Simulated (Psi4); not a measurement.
## C3H5Cl: energy and gradient calculation

The run: energy and gradient calculation of C3H5Cl. Method and program: M06-L/def2-SVP, RKS (Psi4 1.11).

The geometry comes from this level: PBE0-D4/def2-TZVP.

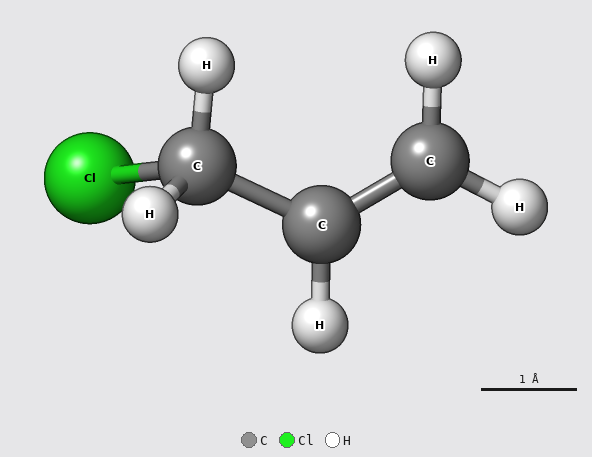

Fig. 1: The structure (ball-and-stick view, seen at a tilt). Bond lengths as drawn: C–C 1.32 to 1.48 Å, C–Cl 1.79 Å and C–H 1.08 to 1.09 Å.

**Input file (c3h5cl.in)**
```
memory 2200 mb

molecule m {
  0 1
  C
  C 1 1.324778
  C 2 1.482932 1 123.41001
  Cl 3 1.794919 2 110.99622 1 119.62299
  H 1 1.083395 2 121.49536 3 178.76563
  H 1 1.085459 5 117.0714 2 179.93069
  H 2 1.086534 1 120.45211 5 -0.88651
  H 3 1.089021 2 111.74377 7 179.86947
  H 3 1.090472 8 109.33257 2 124.3481
  symmetry c1
}

set globals {
  basis                def2-SVP
  puream               true
  e_convergence        1e-09
  d_convergence        1e-08
  scf_type             pk
  dft_radial_points    99
  dft_spherical_points 590
}

result, w = gradient("m06-l", return_wfn=True)
```

Hardware: 1 thread of AMD EPYC (Zen 5), 32 GiB of memory available, shared host.

Command:
```bash
psi4 -i c3h5cl.in -o c3h5cl.out -n 1
```

**Log**
```
Psi4 1.11 release

gradient() will perform analytic gradient computation.

   => Loading Basis Set <=

    Name: DEF2-SVP
    Role: ORBITAL
    Keyword: BASIS

         ---------------------------------------------------------
                                   SCF
                              RKS Reference
                        1 Threads,   2098 MiB Core
         ---------------------------------------------------------

  ==> Geometry <==

    Molecular point group: c1
    Full point group: C1

    Geometry (in Angstrom), charge = 0, multiplicity = 1:

       Center              X                  Y                   Z               Mass
    ------------   -----------------  -----------------  -----------------  -----------------
         C           -0.658856720573     0.834884778897    -2.080811368985    12.000000000000
         C           -0.658856720573     0.834884778897    -0.756033368985    12.000000000000
         C           -0.658856720573    -0.402995195621     0.060508415195    12.000000000000
         CL           0.797861670347    -0.483763284179     1.106061982445    34.968852682000
         H           -0.678757188766     1.758462334770    -2.646808891663     1.007825032230
         H           -0.640074049980    -0.091091259168    -2.646882768099     1.007825032230
         H           -0.664543370852     1.771517496681    -0.205358376689     1.007825032230
         H           -0.655263996138    -1.296738750512    -0.561726499338     1.007825032230
         H           -1.510360612004    -0.440113638435     0.740723474470     1.007825032230

  Running in c1 symmetry.

  Rotational constants: A =      0.72891  B =      0.09402  C =      0.09118 [cm^-1]
  Rotational constants: A =  21852.21799  B =   2818.51243  C =   2733.59232 [MHz]
  Nuclear repulsion =  144.034798455812563

  Charge       = 0
  Multiplicity = 1
  Electrons    = 40
  Nalpha       = 20
  Nbeta        = 20

  ==> Algorithm <==

  SCF Algorithm Type is PK.
  DIIS enabled.
  MOM disabled.
  Fractional occupation disabled.
  Guess Type is SAD.
  Energy threshold   = 1.00e-09
  Density threshold  = 1.00e-08
  Integral threshold = 1.00e-12

  ==> Primary Basis <==

  Basis Set: DEF2-SVP
    Blend: DEF2-SVP
    Number of shells: 41
    Number of basis functions: 85
    Number of Cartesian functions: 89
    Spherical Harmonics?: true
    Max angular momentum: 2

  ==> DFT Potential <==

   => LibXC <=

    Version 7.1.2

   => Composite Functional: M06-L <=

    M06-L Meta-GGA XC Functional

    Deriv               =              1
    GGA                 =           TRUE
    Meta                =           TRUE

    Exchange Hybrid     =          FALSE
    MP2 Hybrid          =          FALSE

   => Exchange Functionals <=

    1.0000   XC_MGGA_X_M06_L

   => Correlation Functionals <=

    1.0000   XC_MGGA_C_M06_L

   => LibXC Density Thresholds  <==

    XC_MGGA_C_M06_L:  1.00E-12
    XC_MGGA_X_M06_L:  1.00E-15

   => Molecular Quadrature <=

    Radial Scheme          =       TREUTLER
    Pruning Scheme         =           NONE
    Nuclear Scheme         =       TREUTLER

    Blocking Scheme        =         OCTREE
    BS radius alpha        =              1
    Pruning alpha          =              1
    Radial Points          =             99
    Spherical Points       =            590
    Total Points           =         493394
    Total Blocks           =           3545
    Max Points             =            256
    Max Functions          =             84
    Weights Tolerance      =       1.00E-15

  ==> Integral Setup <==

  Using in-core PK algorithm.
   Calculation information:
      Number of atoms:                   9
      Number of AO shells:              41
      Number of primitives:             79
      Number of atomic orbitals:        89
      Number of basis functions:        85

      Integral cutoff                 1.00e-12
      Number of threads:                 1

  Performing in-core PK
  Using 13362680 doubles for integral storage.
  We computed 344154 shell quartets total.
  Whereas there are 371091 unique shell quartets.

  ==> DiskJK: Disk-Based J/K Matrices <==

    J tasked:                  Yes
    K tasked:                   No
    wK tasked:                  No
    Memory [MiB]:              398
    Schwarz Cutoff:          1E-12

  Cached 33.3% of DFT collocation blocks in 0.827 [GiB].

  Minimum eigenvalue in the overlap matrix is 2.4832255064E-03.
  Reciprocal condition number of the overlap matrix is 4.4551047427E-04.
    Using symmetric orthogonalization.

  ==> Pre-Iterations <==

  SCF Guess: Superposition of Atomic Densities via on-the-fly atomic UHF (no occupation information).

   -------------------------
    Irrep   Nso     Nmo
   -------------------------
     A         85      85
   -------------------------
    Total      85      85
   -------------------------

  ==> Iterations <==

                        Total Energy        Delta E     RMS |[F,P]|

   @RKS iter SAD:  -576.81160068600025   -5.76812e+02   0.00000e+00
   @RKS iter   1:  -576.95482245766050   -1.43222e-01   8.24510e-03 DIIS/ADIIS
   @RKS iter   2:  -576.72692843944662    2.27894e-01   1.11307e-02 DIIS/ADIIS
   @RKS iter   3:  -577.24944640388185   -5.22518e-01   1.01450e-03 DIIS/ADIIS
   @RKS iter   4:  -577.25050379053744   -1.05739e-03   8.38323e-04 DIIS/ADIIS
   @RKS iter   5:  -577.25296139264287   -2.45760e-03   2.86041e-04 DIIS/ADIIS
   @RKS iter   6:  -577.25327820286861   -3.16810e-04   9.04559e-05 DIIS
   @RKS iter   7:  -577.25331037748424   -3.21746e-05   2.43711e-05 DIIS
   @RKS iter   8:  -577.25331259672737   -2.21924e-06   3.32011e-06 DIIS
   @RKS iter   9:  -577.25331264012107   -4.33937e-08   9.42505e-07 DIIS
   @RKS iter  10:  -577.25331264337592   -3.25485e-09   1.50694e-07 DIIS
   @RKS iter  11:  -577.25331264346403   -8.81073e-11   2.68624e-08 DIIS
   @RKS iter  12:  -577.25331264346437   -3.41061e-13   7.69146e-09 DIIS
  Energy and wave function converged.

  ==> Post-Iterations <==

   Electrons on quadrature grid:
      Ntotal   =   40.0000002158 ; deviation = 2.158e-07

    Orbital Energies [Eh]
    ---------------------

    Doubly Occupied:

       1A   -101.121277     2A    -10.121475     3A    -10.078797
       4A    -10.070496     5A     -9.391065     6A     -7.104540
       7A     -7.093049     8A     -7.092794     9A     -0.820242
      10A     -0.740052    11A     -0.632907    12A     -0.531814
      13A     -0.454573    14A     -0.420301    15A     -0.404381
      16A     -0.369928    17A     -0.338245    18A     -0.270258
      19A     -0.259690    20A     -0.252338

    Virtual:

      21A     -0.039419    22A      0.034177    23A      0.081693
      24A      0.087321    25A      0.107037    26A      0.128420
      27A      0.150478    28A      0.233466    29A      0.330832
      30A      0.387184    31A      0.407566    32A      0.418154
      33A      0.430560    34A      0.487543    35A      0.507934
      36A      0.526277    37A      0.555118    38A      0.563131
      39A      0.596376    40A      0.622317    41A      0.630098
      42A      0.640524    43A      0.648713    44A      0.679851
      45A      0.757804    46A      0.778908    47A      0.785203
      48A      0.794695    49A      0.828669    50A      0.881226
      51A      0.892339    52A      0.968747    53A      1.060715
      54A      1.093301    55A      1.146123    56A      1.201267
      57A      1.230575    58A      1.329913    59A      1.365341
      60A      1.573856    61A      1.597410    62A      1.613249
      63A      1.674745    64A      1.705365    65A      1.768308
      66A      1.783736    67A      1.844676    68A      1.879217
      69A      1.923543    70A      1.959543    71A      2.046060
      72A      2.125940    73A      2.215563    74A      2.254473
      75A      2.324188    76A      2.416646    77A      2.453119
      78A      2.554505    79A      2.599853    80A      2.728055
      81A      2.810198    82A      2.815243    83A      2.931725
      84A      3.079593    85A      3.266398

    Final Occupation by Irrep:
              A
    DOCC [    20 ]
    NA   [    20 ]
    NB   [    20 ]

  @RKS Final Energy:  -577.25331264346437

   => Energetics <=

    Nuclear Repulsion Energy =            144.0347984558125631
    One-Electron Energy =               -1077.7993039999557823
    Two-Electron Energy =                 402.8844681551197482
    DFT Exchange-Correlation Energy =     -46.3732752544408910
    Empirical Dispersion Energy =           0.0000000000000000
    VV10 Nonlocal Energy =                  0.0000000000000000
    Total Energy =                       -577.2533126434643691

Computation Completed

Properties will be evaluated at   0.000000,   0.000000,   0.000000 [a0]

Properties computed using the SCF density matrix

 Multipole Moments:

 ------------------------------------------------------------------------------------
     Multipole            Electronic (a.u.)      Nuclear  (a.u.)        Total (a.u.)
 ------------------------------------------------------------------------------------

 L = 1.  Multiply by 2.5417464519 to convert [e a0] to [Debye]
 Dipole X            :          4.0111805           -4.6199491           -0.6087686
 Dipole Y            :         -1.9713735            2.0384599            0.0670864
 Dipole Z            :          5.5435075           -5.9999131           -0.4564056
 Magnitude           :                                                    0.7638101

 ------------------------------------------------------------------------------------

	total time  =         23 seconds =       0.38 minutes

         ------------------------------------------------------------
                                   SCF GRAD
         ------------------------------------------------------------

  ==> Geometry <==

    Molecular point group: c1
    Full point group: C1

    Geometry (in Angstrom), charge = 0, multiplicity = 1:

       Center              X                  Y                   Z               Mass
    ------------   -----------------  -----------------  -----------------  -----------------
         C           -0.658856720573     0.834884778897    -2.080811368985    12.000000000000
         C           -0.658856720573     0.834884778897    -0.756033368985    12.000000000000
         C           -0.658856720573    -0.402995195621     0.060508415195    12.000000000000
         CL           0.797861670347    -0.483763284179     1.106061982445    34.968852682000
         H           -0.678757188766     1.758462334770    -2.646808891663     1.007825032230
         H           -0.640074049980    -0.091091259168    -2.646882768099     1.007825032230
         H           -0.664543370852     1.771517496681    -0.205358376689     1.007825032230
         H           -0.655263996138    -1.296738750512    -0.561726499338     1.007825032230
         H           -1.510360612004    -0.440113638435     0.740723474470     1.007825032230

  Nuclear repulsion =  144.034798455812563

  ==> Basis Set <==

  Basis Set: DEF2-SVP
    Blend: DEF2-SVP
    Number of shells: 41
    Number of basis functions: 85
    Number of Cartesian functions: 89
    Spherical Harmonics?: true
    Max angular momentum: 2

  ==> DirectJKGrad: Integral-Direct SCF Gradients <==

    Gradient:                    1
    J tasked:                  Yes
    K tasked:                   No
    wK tasked:                  No
    Integrals threads:           1
    Schwarz Cutoff:          1E-12

  ==> DFT Potential <==

   => LibXC <=

    Version 7.1.2

   => Composite Functional: M06-L <=

    M06-L Meta-GGA XC Functional

    Deriv               =              1
    GGA                 =           TRUE
    Meta                =           TRUE

    Exchange Hybrid     =          FALSE
    MP2 Hybrid          =          FALSE

   => Exchange Functionals <=

    1.0000   XC_MGGA_X_M06_L

   => Correlation Functionals <=

    1.0000   XC_MGGA_C_M06_L

   => LibXC Density Thresholds  <==

    XC_MGGA_C_M06_L:  1.00E-12
    XC_MGGA_X_M06_L:  1.00E-15

   => Molecular Quadrature <=

    Radial Scheme          =       TREUTLER
    Pruning Scheme         =           NONE
    Nuclear Scheme         =       TREUTLER

    Blocking Scheme        =         OCTREE
    BS radius alpha        =              1
    Pruning alpha          =              1
    Radial Points          =             99
    Spherical Points       =            590
    Total Points           =         493394
    Total Blocks           =           3545
    Max Points             =            256
    Max Functions          =             84
    Weights Tolerance      =       1.00E-15

  -Total Gradient:
     Atom            X                  Y                   Z
    ------   -----------------  -----------------  -----------------
       1        0.000040385293    -0.001130877858     0.004425510040
       2        0.000492371475     0.006181601883    -0.006674816233
       3       -0.002276349464    -0.006222485282     0.001608368899
       4       -0.004293882212     0.000407833213    -0.003451519410
       5        0.000090203833    -0.004683371796     0.003689001155
       6        0.000012706477     0.004750663115     0.003666441004
       7       -0.000049053292    -0.005351211520    -0.003407723516
       8        0.001271796378     0.004840302867     0.002712700357
       9        0.004691471762     0.001218887857    -0.002602026109

	total time  =          4 seconds =       0.07 minutes

    Psi4 run time: 0:00:26.42
```

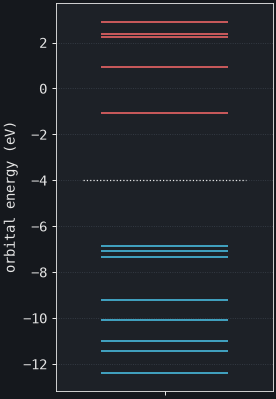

Fig. 2: Orbital energies near the frontier; the dotted line parts filled from empty levels, and levels within 0.02 eV of each other stand side by side. Highest filled −6.87 eV, lowest empty −1.07 eV, 5.80 eV apart.

**Results in brief**

- outcome: converged
- total energy: −577.253313 hartree
- basis functions: 85
- largest force: 0.468 eV/Å
- HOMO: −6.87 eV
- LUMO: −1.07 eV
- dipole moment: 1.94 D
- wall time: 27 s
- peak memory: 1.2 GiB
